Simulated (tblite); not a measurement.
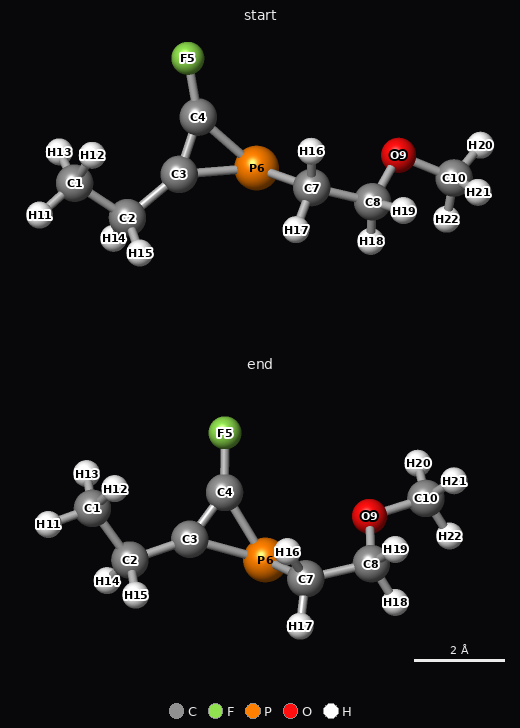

The structure of C7H12FOP before (top) and after (bottom) a relaxation, at one scale.

Style: ball-and-stick. Shown face on.

The calculation used tblite, GFN2-xTB geometry optimisation, gas phase. 

Summarise the run.

Over 178 geometry steps the energy falls by 0.850 eV. H20 moves most after the best rigid fit: 1.56 Å. By element the largest moves are H 1.56 Å, F 1.22 Å, P 1.01 Å, C 0.95 Å, O 0.71 Å. Among the contacts that change: P6–O9 3.174 → 2.543 Å, C3–P6 1.823 → 1.865 Å, C4–F5 1.370 → 1.329 Å, C1–H12 1.127 → 1.088 Å. Bond angles that change, for instance: C3–P6–C7 111.7° → 100.5°, C7–C8–O9 114.4° → 104.8°, C8–O9–C10 105.0° → 114.6°. Groups turn about P6–C7 by about 40°, C7–C8 by about 25°.
